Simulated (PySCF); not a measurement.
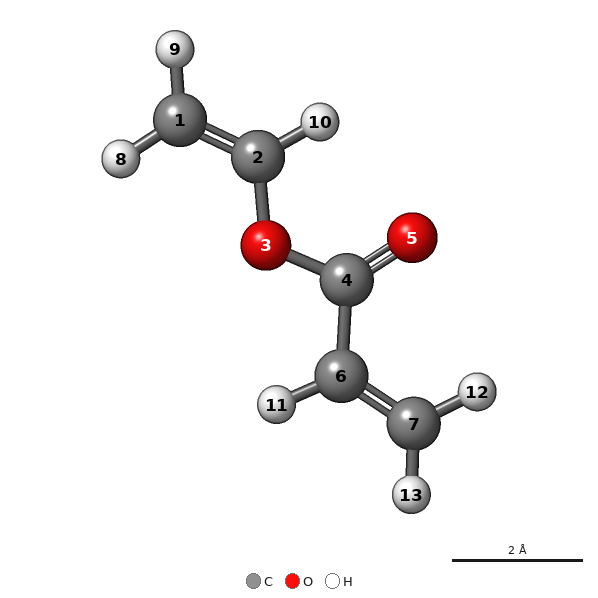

The atoms are numbered. The computed structure is the end point of a PBE0-D3(BJ)/def2-SVP optimisation. No frequency run is at hand to confirm it as a minimum.

What are the angles C2–C1–H8, C2–C1–H9, C1–C2–O3, C1–C2–H10, O3–C2–H10, C2–O3–C4, O3–C4–O5, O3–C4–C6, O5–C4–C6, C4–C6–C7, C4–C6–H11, C7–C6–H11, C6–C7–H12, C6–C7–H13?

| angle | degrees |
| --- | --- |
| C2–C1–H8 | 121.4 |
| C2–C1–H9 | 119.6 |
| C1–C2–O3 | 120.5 |
| C1–C2–H10 | 125.1 |
| O3–C2–H10 | 114.4 |
| C2–O3–C4 | 118.4 |
| O3–C4–O5 | 123.7 |
| O3–C4–C6 | 110.2 |
| O5–C4–C6 | 126.1 |
| C4–C6–C7 | 120.3 |
| C4–C6–H11 | 116.9 |
| C7–C6–H11 | 122.7 |
| C6–C7–H12 | 119.9 |
| C6–C7–H13 | 121.6 |

Run time: the PBE0-D3(BJ)/def2-SVP geometry optimisation behind this (13 atoms in its input) needed 41 s of wall time on one thread (processor not recorded).
